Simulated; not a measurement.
**Frequency calculation, with input and output: CH**

System: CH, multiplicity 2, SMILES [CH].
Method: HF/3-21G, UHF.

The geometry was optimised with HF/3-21G. Figures and captions count atoms from 1; the log counts them from 0 in places.

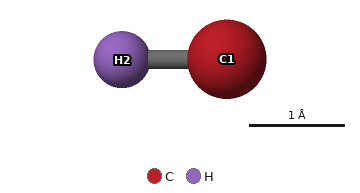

**Figure 1.** The structure as given in the input (ball-and-stick view, seen on its broad side; atoms are numbered from 1 in the order of the input). Bond lengths as drawn: C–H 1.11 Å.

Input file
```yaml
crystal:
  periodic: [false, false, false]
  atoms:
    - symbol: C
      position_ang: [-0.000000, 0.000000, 0.002084]
    - symbol: H
      position_ang: [0.000000, -0.000000, 1.112256]
basis:
  gaussian: {orbitals: 3-21G.json}
magnetization: {spin_polarized: true, initial_magnetization: 1}
hamiltonian: {xc: hf}
phonons: {temperatures: {t_min: 298.15, t_max: 298.15, t_step: 1}}
```

Run on 1 thread of Arm Neoverse V1, 24 GiB of memory available, shared host.

Launched with:
```bash
dft run input.yaml --threads 1 --pin off --max-ram 3480MiB --events-out events.jsonl --progress --plain --runs-dir runs
```

Output
```
Functional definition: HF
  name "HF"
  exchange = exact_x
  correlation = 0
161 factors; integrals over basis functions are off by at most 6.8e-4 eV
mean field evaluation 1: about -1035.2106 eV, gradient 5.6e0 eV
mean field evaluation 2: about -1035.2094 eV, gradient 5.6e0 eV
mean field evaluation 4: about -1035.4425 eV, gradient 3.8e-1 eV
mean field evaluation 8: about -1035.4442 eV, gradient 8.9e-6 eV
mean field evaluation 16: about -1035.5244 eV, gradient 1.3e-4 eV
mean field evaluation 32: about -1035.4443 eV, gradient 1.4e-2 eV
mean field -1035.52441343 eV, -38.0548202900 hartree, gradient 2.2e-5 eV, S^2 1.069019; 2 other end points of the search recorded, 0 dependent functions left out
the calculation of the forces begins
reference -1035.52441343 eV, -38.0548202900 hartree; 4, 3 occupied and 7, 8 virtual orbitals, 161 factors
these checks for a lower state are left out or cut short: stability, starts, cluster_reference, orbital_swaps, neighbouring_geometries, increment
161 factors; integrals over basis functions are off by at most 6.8e-4 eV
mean field -1035.52441343 eV, -38.0548202900 hartree, gradient 2.3e-6 eV, S^2 1.069017; 0 other end points of the search recorded, 0 dependent functions left out
the calculation of the forces begins
reference -1035.52441343 eV, -38.0548202900 hartree; 4, 3 occupied and 7, 8 virtual orbitals, 161 factors
these checks for a lower state are left out or cut short: stability, starts, cluster_reference, orbital_swaps, neighbouring_geometries, increment
161 factors; integrals over basis functions are off by at most 6.8e-4 eV
mean field -1035.52441343 eV, -38.0548202900 hartree, gradient 1.9e-6 eV, S^2 1.069017; 0 other end points of the search recorded, 0 dependent functions left out
the calculation of the forces begins
reference -1035.52441343 eV, -38.0548202900 hartree; 4, 3 occupied and 7, 8 virtual orbitals, 161 factors
these checks for a lower state are left out or cut short: stability, starts, cluster_reference, orbital_swaps, neighbouring_geometries, increment
161 factors; integrals over basis functions are off by at most 6.8e-4 eV
mean field evaluation 64: about -1035.5244 eV, gradient 1.4e-5 eV
mean field -1035.52441343 eV, -38.0548202900 hartree, gradient 2.5e-6 eV, S^2 1.069017; 0 other end points of the search recorded, 0 dependent functions left out
the calculation of the forces begins
reference -1035.52441343 eV, -38.0548202900 hartree; 4, 3 occupied and 7, 8 virtual orbitals, 161 factors
these checks for a lower state are left out or cut short: stability, starts, cluster_reference, orbital_swaps, neighbouring_geometries, increment
161 factors; integrals over basis functions are off by at most 6.8e-4 eV
mean field -1035.52441343 eV, -38.0548202900 hartree, gradient 2.5e-6 eV, S^2 1.069017; 0 other end points of the search recorded, 0 dependent functions left out
the calculation of the forces begins
reference -1035.52441343 eV, -38.0548202900 hartree; 4, 3 occupied and 7, 8 virtual orbitals, 161 factors
these checks for a lower state are left out or cut short: stability, starts, cluster_reference, orbital_swaps, neighbouring_geometries, increment
161 factors; integrals over basis functions are off by at most 6.8e-4 eV
mean field -1035.52431931 eV, -38.0548168311 hartree, gradient 2.5e-6 eV, S^2 1.070055; 0 other end points of the search recorded, 0 dependent functions left out
the calculation of the forces begins
reference -1035.52431931 eV, -38.0548168311 hartree; 4, 3 occupied and 7, 8 virtual orbitals, 161 factors
these checks for a lower state are left out or cut short: stability, starts, cluster_reference, orbital_swaps, neighbouring_geometries, increment
161 factors; integrals over basis functions are off by at most 6.8e-4 eV
mean field -1035.52432186 eV, -38.0548169248 hartree, gradient 2.5e-6 eV, S^2 1.067980; 0 other end points of the search recorded, 0 dependent functions left out
the calculation of the forces begins
reference -1035.52432186 eV, -38.0548169248 hartree; 4, 3 occupied and 7, 8 virtual orbitals, 161 factors
these checks for a lower state are left out or cut short: stability, starts, cluster_reference, orbital_swaps, neighbouring_geometries, increment
161 factors; integrals over basis functions are off by at most 6.8e-4 eV
mean field evaluation 96: about -1035.5244 eV, gradient 1.9e-6 eV
mean field -1035.52441343 eV, -38.0548202900 hartree, gradient 1.9e-6 eV, S^2 1.069017; 0 other end points of the search recorded, 0 dependent functions left out
the calculation of the forces begins
reference -1035.52441343 eV, -38.0548202900 hartree; 4, 3 occupied and 7, 8 virtual orbitals, 161 factors
these checks for a lower state are left out or cut short: stability, starts, cluster_reference, orbital_swaps, neighbouring_geometries, increment
161 factors; integrals over basis functions are off by at most 6.8e-4 eV
mean field -1035.52441343 eV, -38.0548202900 hartree, gradient 2.3e-6 eV, S^2 1.069017; 0 other end points of the search recorded, 0 dependent functions left out
the calculation of the forces begins
reference -1035.52441343 eV, -38.0548202900 hartree; 4, 3 occupied and 7, 8 virtual orbitals, 161 factors
these checks for a lower state are left out or cut short: stability, starts, cluster_reference, orbital_swaps, neighbouring_geometries, increment
161 factors; integrals over basis functions are off by at most 6.8e-4 eV
mean field -1035.52441343 eV, -38.0548202900 hartree, gradient 2.5e-6 eV, S^2 1.069017; 0 other end points of the search recorded, 0 dependent functions left out
the calculation of the forces begins
reference -1035.52441343 eV, -38.0548202900 hartree; 4, 3 occupied and 7, 8 virtual orbitals, 161 factors
these checks for a lower state are left out or cut short: stability, starts, cluster_reference, orbital_swaps, neighbouring_geometries, increment
161 factors; integrals over basis functions are off by at most 6.8e-4 eV
mean field -1035.52441343 eV, -38.0548202900 hartree, gradient 2.5e-6 eV, S^2 1.069017; 0 other end points of the search recorded, 0 dependent functions left out
the calculation of the forces begins
reference -1035.52441343 eV, -38.0548202900 hartree; 4, 3 occupied and 7, 8 virtual orbitals, 161 factors
these checks for a lower state are left out or cut short: stability, starts, cluster_reference, orbital_swaps, neighbouring_geometries, increment
161 factors; integrals over basis functions are off by at most 6.8e-4 eV
mean field -1035.52432186 eV, -38.0548169248 hartree, gradient 2.5e-6 eV, S^2 1.067980; 0 other end points of the search recorded, 0 dependent functions left out
the calculation of the forces begins
reference -1035.52432186 eV, -38.0548169248 hartree; 4, 3 occupied and 7, 8 virtual orbitals, 161 factors
these checks for a lower state are left out or cut short: stability, starts, cluster_reference, orbital_swaps, neighbouring_geometries, increment
161 factors; integrals over basis functions are off by at most 6.8e-4 eV
mean field evaluation 128: about -1035.5243 eV, gradient 1.4e-2 eV
mean field -1035.52431931 eV, -38.0548168311 hartree, gradient 2.5e-6 eV, S^2 1.070055; 0 other end points of the search recorded, 0 dependent functions left out
the calculation of the forces begins
reference -1035.52431931 eV, -38.0548168311 hartree; 4, 3 occupied and 7, 8 virtual orbitals, 161 factors
Total energy: -1035.52441343 eV, -38.0548202900 hartree
Atom 0 at     0.000000     0.000000     0.002084 Å, force    -0.000004     0.000000    -0.000310 eV/Å
Atom 1 at     0.000000     0.000000     1.112256 Å, force     0.000004    -0.000000     0.000310 eV/Å
Dipole moment:    -0.027903    -0.000000     0.300412 e Å
Vibrations: 2947.54 cm⁻¹, zero-point energy 0.182724 eV
```

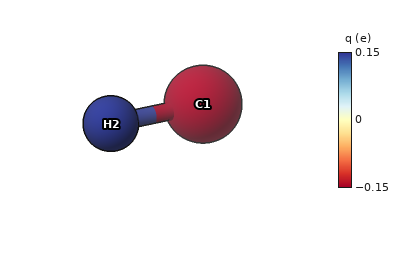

**Figure 2.** Mulliken charges, as the colour of each atom (ball-and-stick view, seen at a tilt; atoms are numbered from 1 in the order of the input). By element: C −0.14 and H +0.14 e.

Key numbers

| quantity | value |
| --- | --- |
| outcome | converged |
| total energy | −38.054820 hartree |
| basis functions | 11 |
| largest force | 0.000 eV/Å |
| ⟨S²⟩ | 1.069 |
| zero-point energy | 0.006715 hartree |
| dipole moment | 1.45 D |
| wavenumbers, lowest and highest | 2948 cm⁻¹ |
| peak memory | 0.083 GiB |

Notes

⟨S²⟩ is 1.07 against 0.75 for a pure state: the solution is spin-contaminated.

The run behind this (2 atoms in its input) needed 0.44 s on one thread of Arm Neoverse V1. The machine was shared, and the program was a development build.
